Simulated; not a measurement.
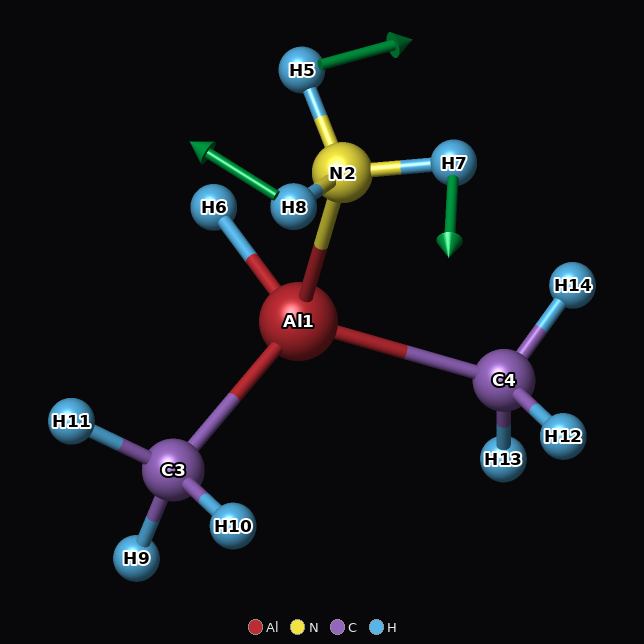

The arrows show one normal mode. Harmonic vibrations computed with RKS PBE0-D4/def2-TZVP at a stationary point of the same level. It is a saddle point of order 1.

Q: What kind of motion is it?

A: A torsion or out-of-plane motion in which bond lengths and bond angles hardly change.

Q: Estimate its harmonic wavenumber.

A: 91i cm⁻¹; it is mode 1 of 36 counted from the lowest.

A run of the PBE0-D4/def2-TZVP vibrational analysis behind this (14 atoms in its input) took 2.1 min of wall time on 4 threads of Arm Neoverse V2. The host was shared, so the time is rough. The program was a development build.
